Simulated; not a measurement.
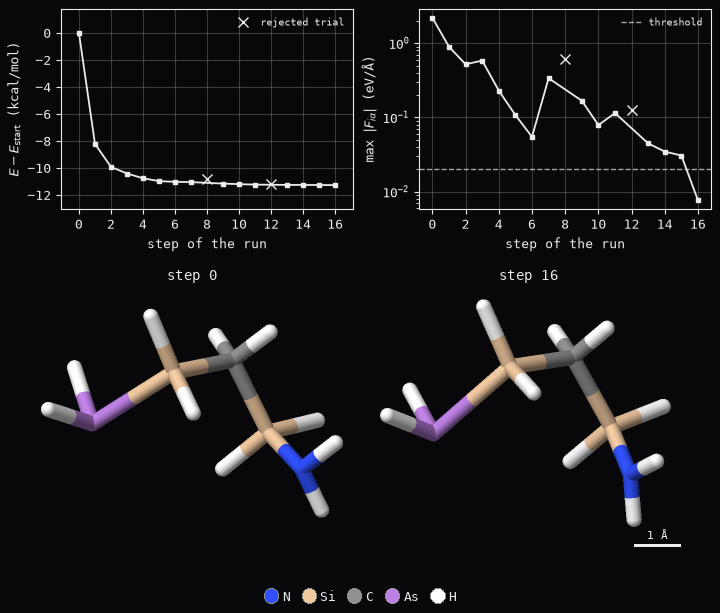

First and last geometry of a relaxation of CH$_{10}$AsNSi$_{2}$, with the history of the run. Style: stick. Shown from a free direction.

The run was meant to prepare an end point of a later path (hydrogen shift) calculation, from a guessed geometry; whether the relaxed structure still is that end point isn't judged here.

The calculation used RHF/def2-SVP.

Input file:
```yaml
crystal:
  periodic: [false, false, false]
  atoms:
    - { symbol: "N", position_ang: [0.2492, 1.471, 1.9259] }
    - { symbol: Si, position_ang: [0.163, -0.2454, 1.5842] }
    - { symbol: C, position_ang: [0.942, -0.5925, -0.0774] }
    - { symbol: Si, position_ang: [0.1131, 0.2681, -1.4431] }
    - { symbol: As, position_ang: [-2.082, -0.667, -1.6623] }
    - { symbol: H, position_ang: [-0.1991, 1.6664, 2.868] }
    - { symbol: H, position_ang: [1.2331, 1.7954, 1.9697] }
    - { symbol: H, position_ang: [-1.1878, -0.6955, 1.5596] }
    - { symbol: H, position_ang: [0.9058, -0.9334, 2.6856] }
    - { symbol: H, position_ang: [2.0211, -0.2185, -0.0213] }
    - { symbol: H, position_ang: [0.9701, -1.6878, -0.2248] }
    - { symbol: H, position_ang: [0.7846, 0.0741, -2.6863] }
    - { symbol: H, position_ang: [-0.1156, 1.7228, -1.1708] }
    - { symbol: H, position_ang: [-1.5352, -1.9739, -2.2246] }
    - { symbol: H, position_ang: [-2.284, -0.0346, -3.0531] }
basis:
  gaussian: { orbitals: def2-SVP }
hamiltonian:
  xc: hf
relax:
  f_tol: 0.02
  max_steps: 50
```

Command:
```bash
dft run input.yaml --threads 2 --pin off --max-ram 3072MiB --backend cpu --events-out ev --progress --plain --runs-dir out
```

Read the history and describe the run.

Answer. It converged. H6 moves most after the best rigid fit: 0.56 Å. Largest moves by element: H 0.56 Å, As 0.37 Å, N 0.27 Å, Si 0.22 Å, C 0.11 Å. Among the contacts that change: C3–Si4 1.815 → 1.890 Å, N1–H6 1.061 → 1.001 Å, Si4–H12 1.426 → 1.484 Å, Si2–H8 1.424 → 1.482 Å. Bond angles that change, for instance: Si2–N1–H6 109.4° → 120.7°, Si2–N1–H7 111.2° → 122.0°, N1–Si2–H9 106.4° → 114.4°. The energy falls by 11.3 kcal/mol in 14 accepted moves (16 points after the start). Largest force component: 2.2 eV/Å at the start, 0.0076 eV/Å at the end. The line search rejected the trial steps at points 8, 12 of the run, counted from 0. The run took 45 s on 2 threads of AMD EPYC 9R14 (Zen 4), on a shared host, peak memory 0.46 GiB.

Limits of the set-up: Hartree-Fock leaves out electron correlation.
